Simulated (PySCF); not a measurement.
**C6H6, SMILES `C=C1C=CC=C1`: what the electrons do**

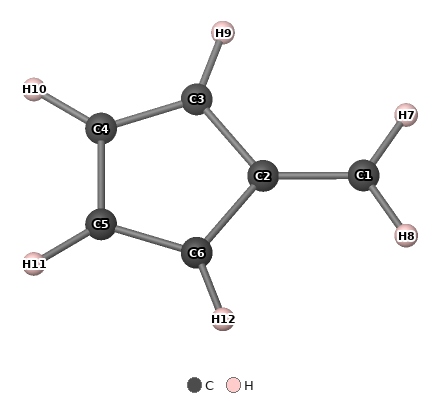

The molecule, with its atoms numbered as below. No frequency check shows the geometry to be a minimum.

Cartesian coordinates (Å):

```
C1      -2.0914   -0.0001    0.0000
C2      -0.7572    0.0003    0.0000
C3       0.1266   -1.1663    0.0000
C4       1.3962   -0.7287    0.0000
C5       1.3961    0.7288    0.0000
C6       0.1264    1.1662    0.0000
H7      -2.6568   -0.9177    0.0000
H8      -2.6570    0.9172    0.0000
H9      -0.2230   -2.1815    0.0000
H10      2.2901   -1.3265    0.0000
H11      2.2899    1.3267    0.0000
H12     -0.2234    2.1813    0.0000
```

Part 1: Bonding charge

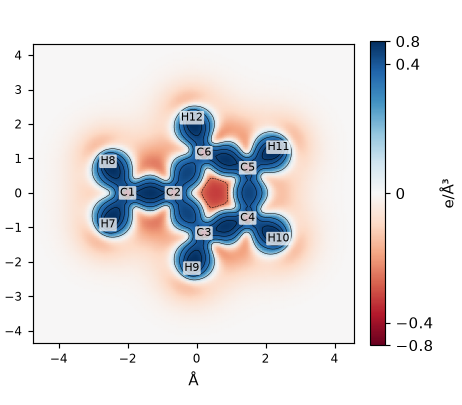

Deformation density (molecule less spherical, spin-averaged free atoms) in the molecular plane; colour scale in e/Å³, logarithmic beyond ±0.1; blue: gain, red: loss.

Computed with PySCF, TPSS/def2-TZVP, geometry: GFN2-xTB.

Question: Describe the bonding that the map shows.

Answer: C1–C2: +0.76 e/Å³ at the bond critical point (bond length 1.33 Å, Mayer order 1.7). C1–H8 and C1–H7: +0.75 e/Å³ at the bond critical point (bond length 1.08 Å, Mayer order 1.0). C4–H10 and C5–H11: +0.75 e/Å³ at the bond critical point (bond length 1.07 Å, Mayer order 1.0). C3–H9 and C6–H12: +0.74 e/Å³ at the bond critical point (bond length 1.07 Å, Mayer order 1.0). C3–C4 and C5–C6: +0.73 e/Å³ at the bond critical point (bond length 1.34 Å, Mayer order 1.8). C2–C6 and C2–C3: +0.55 e/Å³ at the bond critical point (bond length 1.46 Å, Mayer order 1.0). C4–C5: +0.55 e/Å³ at the bond critical point (bond length 1.46 Å, Mayer order 1.1). In all, 2.7 electrons gather in the regions of gain relative to the promolecule.

Question: Where do the Hirshfeld charges lie?

Answer: The highest Hirshfeld charge is on H7 and H8 (+0.05 e), the lowest on C3 and C6 (−0.06 e).

```tsv
atom	charge (e)
C1	−0.04
C2	0.00
C3	−0.06
C4	−0.05
C5	−0.05
C6	−0.06
H7	+0.05
H8	+0.05
H9	+0.04
H10	+0.04
H11	+0.04
H12	+0.04
```

Part 2: Bond critical points

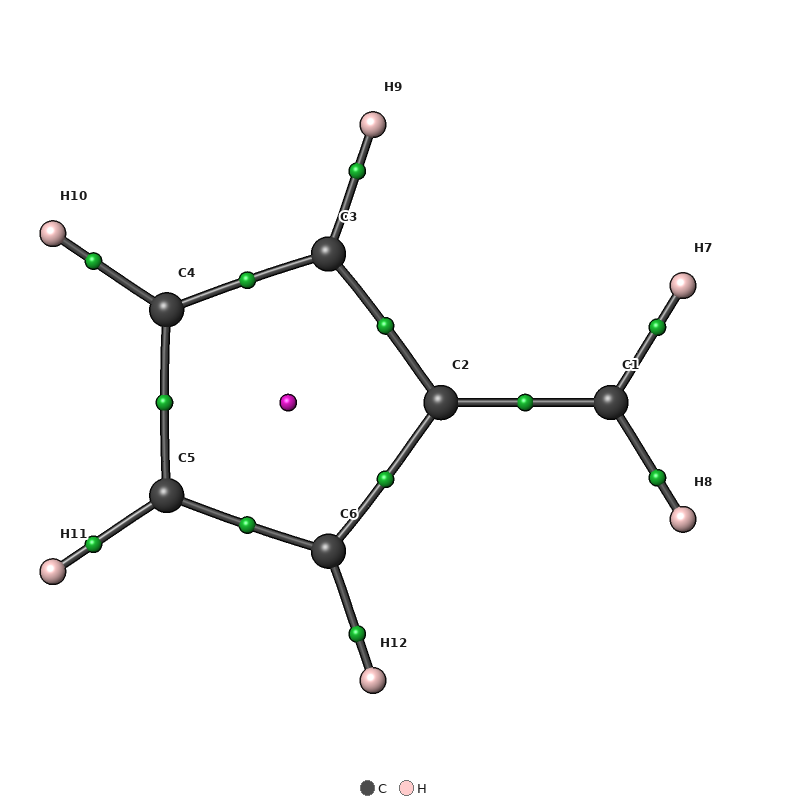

Molecular graph of the electron density (QTAIM): bond paths, bond critical points (green), ring points (magenta, if any); weak paths are dashed.

Question: How many critical points of each kind are there, and does the count close?

Answer: 12 nuclei, 12 bond, 1 ring and 0 cage critical points: 12 − 12 + 1 − 0 = 1, as the Poincaré–Hopf relation requires.

Question: Tabulate density, Laplacian, ellipticity and energy density at the bond critical points (atomic units).

Answer:
```tsv
bond	length (Å)	ρ (a.u.)	∇²ρ (a.u.)	ε	H (a.u.)
C1–C2	1.334	0.352	−1.10	0.28	−0.413
C3–C4 (2 alike)	1.343	0.345	−1.03	0.31	−0.397
C4–H10 (2 alike)	1.075	0.290	−1.04	0.02	−0.300
C1–H8 (2 alike)	1.078	0.290	−1.04	0.01	−0.298
C3–H9 (2 alike)	1.074	0.289	−1.03	0.03	−0.299
C4–C5	1.458	0.280	−0.76	0.10	−0.269
C2–C6 (2 alike)	1.463	0.279	−0.75	0.09	−0.266
```

Question: What kind of interaction is C1–H8?

Answer: Shared-shell (covalent): ρ = 0.290, ∇²ρ = −1.04, H = −0.298 a.u.

Part 3: Local ionisation energy

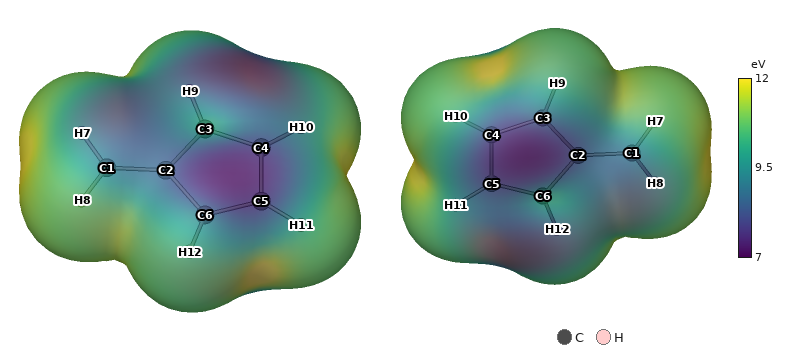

Average local ionisation energy on the surface of electron density 0.001 a.u. (back view left, front view right).

Question: Where are the most loosely bound electrons on this surface?

Answer: The lowest value is 7.1 eV, off the molecular plane, over C6 (2.1 Å), and at like points elsewhere. Further minima include 7.9 eV, off the molecular plane, over C1 (2.0 Å), and at like points elsewhere. For comparison, the highest occupied orbital lies at −5.3 eV.

Question: What volume does the surface enclose, and what is the dipole moment?

Answer: About 117 Å³; the dipole moment is 0.6 D.

Part 4: Magnetic shielding

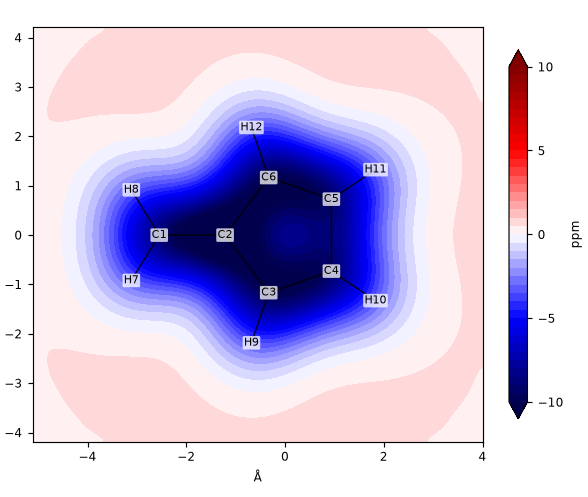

NICSzz (the component normal to the ring) 1.7 Å above the plane of the 5-membered ring C2/C3/C4/C5/C6; GIAO shieldings; atoms are projected onto the map; negative values mean shielding.

PySCF calculation, B3LYP/def2-SVP, gas phase; geometry: GFN2-xTB.

Question: Classify the ring and give its NICS values.

Answer: It is neither clearly diatropic nor paratropic (non-aromatic): NICS(0) = +1.2, NICS(1) = −2.7, NICS(1)zz = −2.7 ppm.

Part 5: The π system

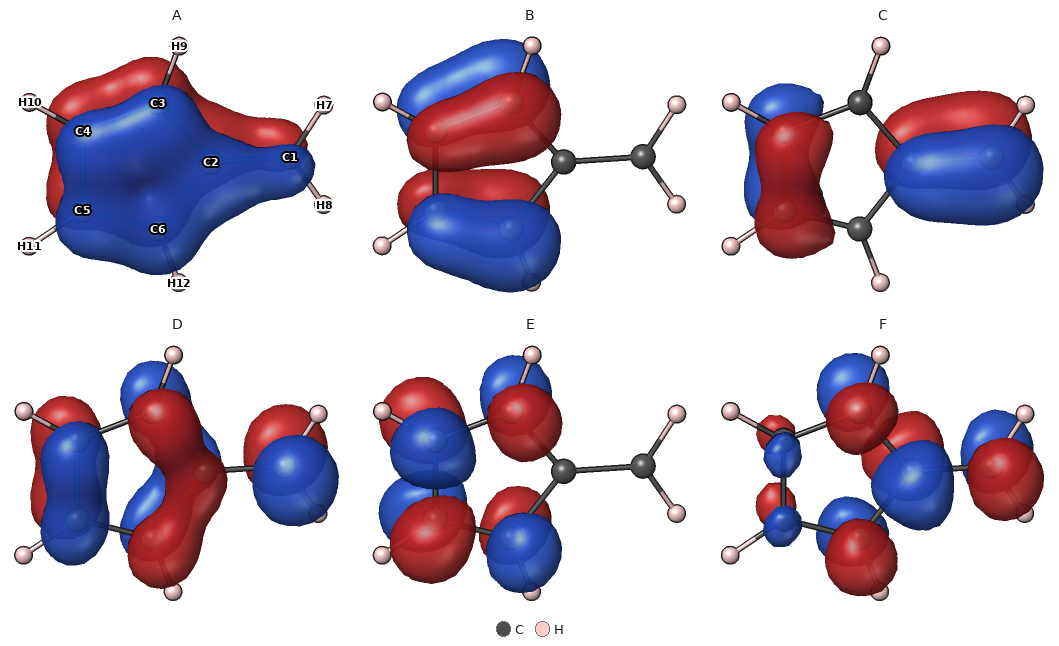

Natural orbitals of the π active space, CASSCF(6,6), singlet state, in order of falling occupation.

Method: def2-SVP basis; geometry: GFN2-xTB; program: PySCF.

Question: What are the natural occupation numbers?

Answer: A 1.95, B 1.90, C 1.89, D 0.14, E 0.07, F 0.06.

Question: How multiconfigurational is the state?

Answer: The leading determinant weighs 0.87; the effective number of unpaired electrons, Σ n²(2−n)², is 0.19; the most occupied of the weakly occupied orbitals holds 0.14 e, as in an ordinary closed-shell π system. The active space lowers the energy by 2.22 eV against Hartree–Fock.

Question: Where does the lowest triplet lie relative to the singlet, at this geometry and within this active space?

Answer: 2.58 eV above it by strongly contracted NEVPT2 (+2.65 eV by CASSCF); a small basis tends to put such gaps a few tenths of an eV too high. This is a vertical energy for π states alone; a state that uses lone pairs or σ orbitals may lie lower.

Timing: 3 timed runs behind this (inputs of 12 atoms) took 28 s to 1.7 min of wall time each, on one thread of Arm Neoverse V1. The hosts were shared, so the times are rough.
